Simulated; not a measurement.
```xyz
23

Si   -0.6835    0.0281   -0.6881
S    -0.5840   -0.0516    1.8537
C    -1.7109   -1.4454    2.1457
C    -1.6778    1.3476    2.2327
H    -2.6099   -1.3199    1.5132
H    -1.9696   -1.5071    3.2199
H    -1.1688   -2.3530    1.8257
H    -2.5789    1.2833    1.5941
H    -1.9360    1.3482    3.3088
H    -1.1140    2.2604    1.9698
F    -0.5158    0.0769   -2.3359
S     1.8585   -0.0016   -0.5706
C     2.2162    1.4246   -1.6364
C     2.1880   -1.3686   -1.7199
H     1.5859    1.3629   -2.5435
H     3.2940    1.4525   -1.8859
H     1.9296    2.3213   -1.0586
H     1.5595   -1.2403   -2.6212
H     3.2651   -1.4031   -1.9715
H     1.8833   -2.2923   -1.1964
F    -2.3332    0.0407   -0.5321
F    -0.4317    1.6584   -0.4014
F    -0.4659   -1.6217   -0.5022
```

Geometry: PBE-D4/def2-SVP.

These are results of RKS PBE0-D4/def2-TZVP, not measurements.

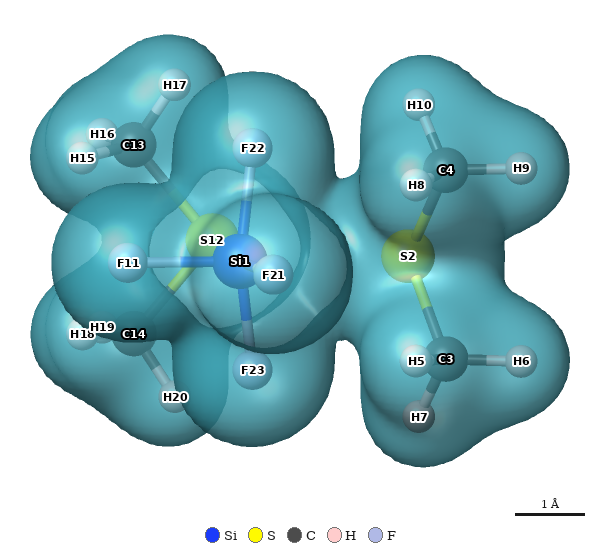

SiF$_{4}$···C$_{2}$H$_{6}$S···C$_{2}$H$_{6}$S (cis-Si(SMe2)2F4). Isosurface of the electron density at 0.1 e/Å³ (cyan), seen at a tilt.

Question: Which contacts does the surface bridge?

Answer: At this value the surface is in one piece. It bridges the sampled Si···S (2.54 Å), Si–F (1.66 Å), C–S (1.82 Å) and C–H (1.10 Å) contacts, where the density stays above the isovalue. On the grid the lowest density along these lines, outside the cores, is 0.32 e/Å³ (Si···S, 2.54 Å), 0.91 e/Å³ (Si–F, 1.66 Å), 1.2 e/Å³ (C–S, 1.82 Å) and 1.8 e/Å³ (C–H, 1.10 Å).

Cost: the PBE0-D4/def2-TZVP single point behind this (23 atoms in its input) took 18 s of wall time on 4 threads of Arm Neoverse V2. The command was `dft run in.yaml --threads 4 --pin off --events-out ev --progress --plain --max-ram 6963MiB`. The host was shared, so the time is rough. The program was a development build.
